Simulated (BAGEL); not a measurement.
**A workflow on PH3S (SMILES [PH3]=S)**

Wanted: a structure relaxation (PBE0/ANO-RCC-MB), then a geometry optimisation (PBE0/ANO-RCC-VDZ), then a structure relaxation (PBE0/ANO-RCC-VDZP), then a structure relaxation (PBE0/ANO-RCC-VTZP) of PH3S. 

Program for the calculation: BAGEL 1.2.2.

## Step 1: The molecule

PH3S has 5 atoms, charge 0, and is taken as a singlet. SMILES: `[PH3]=S`. The coordinates come from a GFN2-xTB relaxation. The run starts from this shape.

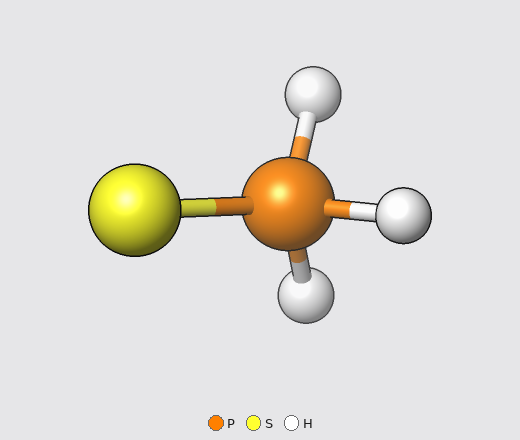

The structure, seen from a chosen angle (phosphorus orange, sulfur yellow, hydrogen white).

## Step 2: A geometry optimisation at PBE0/ANO-RCC-MB (DKH2, density fitting with tzvpp-jkfit, property bond length) (run 1)

File input.json:

```json
{ "bagel": [

{
  "title": "molecule",
  "basis": "ano-rcc-mb.json",
  "df_basis": "tzvpp-jkfit",
  "angstrom": "true",
  "dkh": "true",
  "geometry": [
    { "atom": "P", "xyz": [       0.007920,      -0.006600,       0.007660 ] },
    { "atom": "S", "xyz": [       1.261690,      -0.941140,       1.111260 ] },
    { "atom": "H", "xyz": [      -1.166840,       0.461930,       0.594540 ] },
    { "atom": "H", "xyz": [      -0.532470,      -0.676580,      -1.089190 ] },
    { "atom": "H", "xyz": [       0.429710,       1.162380,      -0.624270 ] }
  ]
},

{
  "title": "optimize",
  "opttype": "energy",
  "internal": "false",
  "maxiter": 40,
  "method": [
    {
      "title": "ks",
      "xc_func": "pbe0"
    }
  ]
}

]}
```

The basis set ANO-RCC-MB is read from a file made from the Basis Set Exchange's data (not shown).

Launch:

```console
BAGEL_NUM_THREADS=1 BAGEL input.json > input.out
```

Log:

```text
* using 1 threads per process

  ===============================================================
  ===============================================================

  *** Geometry ***

[... 20 lines left out ...]
    * Removing 6904 points whose weight is below 1.00e-10
[... 13 lines left out ...]
    * SCF iteration converged.
[... 1 line left out ...]
    * Permanent dipole moment:
[... 26 lines left out ...]
  === Convergence status ===
[... 1 line left out ...]
                         Maximum     Tolerance   Converged?
[... 13 lines left out ...]
  *** Geometry ***

  { "atom" : "P", "xyz" : [     -0.164721,      0.121431,     -0.143657 ] },
  { "atom" : "S", "xyz" : [      2.606853,     -1.943991,      2.295491 ] },
  { "atom" : "H", "xyz" : [     -2.823147,      0.655844,      0.883009 ] },
  { "atom" : "H", "xyz" : [     -0.921999,     -1.022697,     -2.697876 ] },
  { "atom" : "H", "xyz" : [      0.479597,      2.797171,     -1.055824 ] },

    * METHOD: OPTIMIZE                            42.23

  ===============================================================
```

Wall time 43 s (1 thread of AMD EPYC 7R43 (Zen 3), shared host); peak memory 0.28 GiB.

The path in brief:

```csv
step,energy from the first frame kept (eV),largest force (eV/Å)
0,0.0000,8.7411
1,-0.9203,4.2845
2,-1.6165,1.8542
3,-1.7588,0.7118
4,-1.7746,0.2850
5,-1.7770,0.1381
6,-1.7793,0.1746
7,-1.7817,0.1756
8,-1.7829,0.0027
```

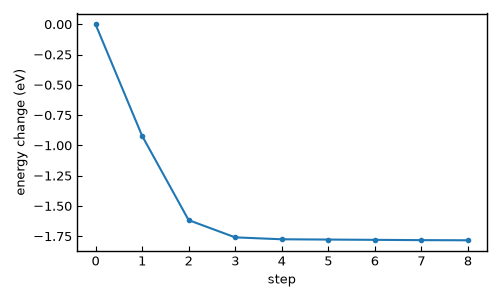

Energy along the run.

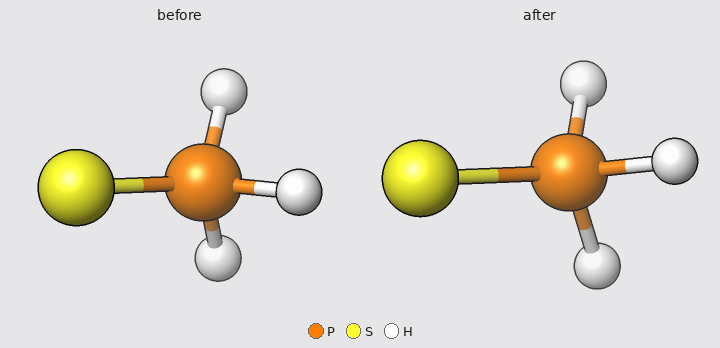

Before and after, at one scale.

After the run. Bond lengths: P1–S2 2.239 Å, P1–H3 1.534 Å, P1–H4 1.534 Å, P1–H5 1.534 Å. Angles: S2–P1–H3 119.1°, S2–P1–H4 119.1°, S2–P1–H5 119.1°, H3–P1–H4 98.3°, H3–P1–H5 98.3°, H4–P1–H5 98.3°.

## Step 3: A geometry optimisation at PBE0/ANO-RCC-VDZ (DKH2, density fitting with tzvpp-jkfit, property bond length) (run 2)

File calc.json:

```json
{ "bagel": [

{
  "title": "molecule",
  "basis": "ano-rcc-vdz.json",
  "df_basis": "tzvpp-jkfit",
  "angstrom": "true",
  "dkh": "true",
  "geometry": [
    { "atom": "P", "xyz": [       0.007920,      -0.006600,       0.007660 ] },
    { "atom": "S", "xyz": [       1.261690,      -0.941140,       1.111260 ] },
    { "atom": "H", "xyz": [      -1.166840,       0.461930,       0.594540 ] },
    { "atom": "H", "xyz": [      -0.532470,      -0.676580,      -1.089190 ] },
    { "atom": "H", "xyz": [       0.429710,       1.162380,      -0.624270 ] }
  ]
},

{
  "title": "optimize",
  "opttype": "energy",
  "internal": "false",
  "maxiter": 40,
  "method": [
    { "title": "ks", "xc_func": "pbe0" }
  ]
}

]}
```

The basis set ANO-RCC-VDZ is read from a file made from the Basis Set Exchange's data (not shown).

Launch:

```console
BAGEL_NUM_THREADS=1 BAGEL calc.json > calc.out
```

Log:

```text
* using 1 threads per process

  ===============================================================
  ===============================================================

  *** Geometry ***

[... 20 lines left out ...]
    * Removing 6904 points whose weight is below 1.00e-10
[... 13 lines left out ...]
    * SCF iteration converged.
[... 1 line left out ...]
    * Permanent dipole moment:
[... 26 lines left out ...]
  === Convergence status ===
[... 1 line left out ...]
                         Maximum     Tolerance   Converged?
[... 13 lines left out ...]
  *** Geometry ***

  { "atom" : "P", "xyz" : [     -0.098908,      0.072387,     -0.085739 ] },
  { "atom" : "S", "xyz" : [      2.509911,     -1.871740,      2.210168 ] },
  { "atom" : "H", "xyz" : [     -2.497759,      0.675125,      1.027574 ] },
  { "atom" : "H", "xyz" : [     -0.873288,     -1.162025,     -2.373449 ] },
  { "atom" : "H", "xyz" : [      0.669365,      2.496859,     -1.028426 ] },

    * METHOD: OPTIMIZE                            43.98

  ===============================================================
```

Run time: 45 s. Hardware: 1 thread of AMD EPYC 7R43 (Zen 3), shared host; peak memory 0.34 GiB.

The path in brief:

```csv
step,energy from the first frame kept (eV),largest force (eV/Å)
0,0.0000,5.1448
1,-0.3035,2.2792
2,-0.4490,0.8004
3,-0.4890,0.2042
4,-0.4912,0.1059
5,-0.4914,0.0392
6,-0.4915,0.0356
7,-0.4917,0.0056
```

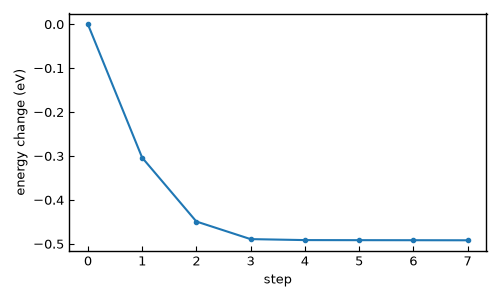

Energy along the run.

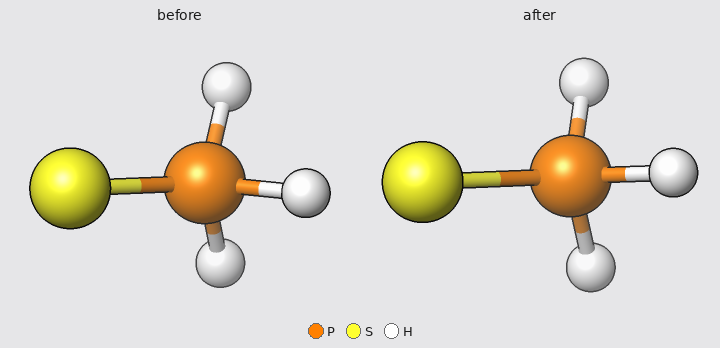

Before and after, at one scale.

After the run. Bond lengths: P1–S2 2.107 Å, P1–H3 1.435 Å, P1–H4 1.435 Å, P1–H5 1.435 Å. Angles: S2–P1–H3 116.8°, S2–P1–H4 116.8°, S2–P1–H5 116.8°, H3–P1–H4 101.2°, H3–P1–H5 101.2°, H4–P1–H5 101.2°.

Run 3 isn't shown in full; the table further down has it.

## Step 4: A geometry optimisation at PBE0/ANO-RCC-VTZP (DKH2, density fitting with tzvpp-jkfit, property bond length) (run 4)

File job.json:

```json
{ "bagel" : [

{
  "title" : "molecule",
  "basis" : "ano-rcc-vtzp.json",
  "df_basis" : "tzvpp-jkfit",
  "angstrom" : true,
  "dkh" : true,
  "geometry" : [
    { "atom" : "P", "xyz" : [       0.007920,      -0.006600,       0.007660 ] },
    { "atom" : "S", "xyz" : [       1.261690,      -0.941140,       1.111260 ] },
    { "atom" : "H", "xyz" : [      -1.166840,       0.461930,       0.594540 ] },
    { "atom" : "H", "xyz" : [      -0.532470,      -0.676580,      -1.089190 ] },
    { "atom" : "H", "xyz" : [       0.429710,       1.162380,      -0.624270 ] }
  ]
},

{
  "title" : "optimize",
  "opttype" : "energy",
  "internal" : false,
  "maxiter" : 40,
  "method" : [
    {
      "title" : "ks",
      "xc_func" : "pbe0"
    }
  ]
}

]}
```

The basis set ANO-RCC-VTZP is read from a file made from the Basis Set Exchange's data (not shown).

Launch:

```console
BAGEL_NUM_THREADS=1 BAGEL job.json > job.out
```

Log:

```text
* using 1 threads per process

  ===============================================================
  ===============================================================

  *** Geometry ***

[... 20 lines left out ...]
    * Removing 6904 points whose weight is below 1.00e-10
[... 13 lines left out ...]
    * SCF iteration converged.
[... 1 line left out ...]
    * Permanent dipole moment:
[... 26 lines left out ...]
  === Convergence status ===
[... 1 line left out ...]
                         Maximum     Tolerance   Converged?
[... 14 lines left out ...]
  *** Geometry ***

  { "atom" : "P", "xyz" : [      0.004756,     -0.004863,      0.005490 ] },
  { "atom" : "S", "xyz" : [      2.395506,     -1.786480,      2.109482 ] },
  { "atom" : "H", "xyz" : [     -2.360032,      0.628552,      1.075110 ] },
  { "atom" : "H", "xyz" : [     -0.801178,     -1.199734,     -2.244023 ] },
  { "atom" : "H", "xyz" : [      0.735053,      2.375733,     -0.962829 ] },

    * METHOD: OPTIMIZE                            95.79

  ===============================================================
```

Run time: 97 s. Hardware: 1 thread of AMD EPYC 7R43 (Zen 3), shared host; peak memory 0.85 GiB.

Step by step:

```csv
step,energy from the first frame kept (eV),largest force (eV/Å)
0,0.0000,0.5195
1,-0.0080,0.3528
2,-0.0178,0.0642
3,-0.0179,0.0606
4,-0.0185,0.0576
5,-0.0186,0.0096
```

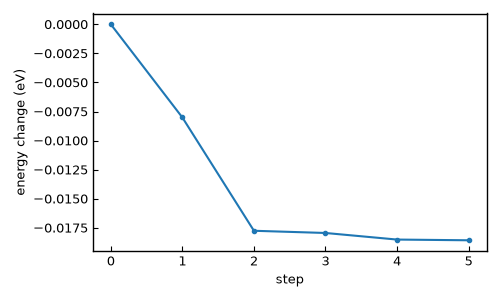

Energy along the run.

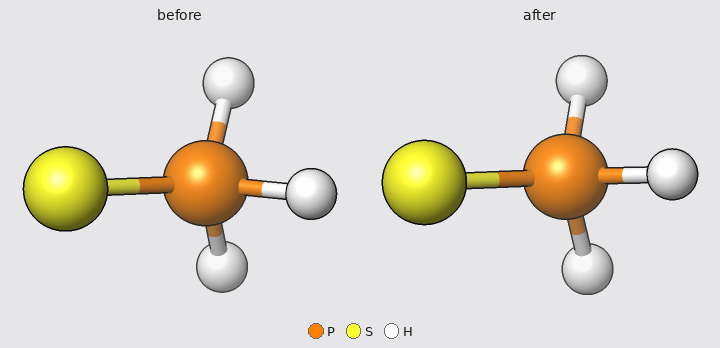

Before and after, at one scale.

After the run. Bond lengths: P1–S2 1.931 Å, P1–H3 1.414 Å, P1–H4 1.414 Å, P1–H5 1.414 Å. Angles: S2–P1–H3 117.7°, S2–P1–H4 117.7°, S2–P1–H5 117.7°, H3–P1–H4 100.1°, H3–P1–H5 100.1°, H4–P1–H5 100.1°.

## Step 5: Overview of the runs

```csv
run,level,energy (Eh),wall time
1,"PBE0/ANO-RCC-MB (DKH2, density fitting with tzvpp-jkfit, property bond length)",-742.828015,43 s
2,"PBE0/ANO-RCC-VDZ (DKH2, density fitting with tzvpp-jkfit, property bond length)",-742.914974,45 s
3,"PBE0/ANO-RCC-VDZP (DKH2, density fitting with tzvpp-jkfit, property bond length)",-743.014177,46 s
4,"PBE0/ANO-RCC-VTZP (DKH2, density fitting with tzvpp-jkfit, property bond length)",-743.025019,97 s
```

Convergence of the total energy of singlet PH3S with the basis set, against the last point:

```csv
basis set,from the last (mEh),wall time
ANO-RCC-MB,+197.004,43 s
ANO-RCC-VDZ,+110.045,45 s
ANO-RCC-VDZP,+10.842,46 s
ANO-RCC-VTZP,+0.000,97 s
```

## Step 6: Summary of results

| quantity | value |
| --- | --- |
| run 4, PBE0/ANO-RCC-VTZP: total energy at the end | -743.02502 Eh |

In words: In run 1 the basis is minimal, so the values are rough. All runs together took 3.8 min, the longest 97 s.
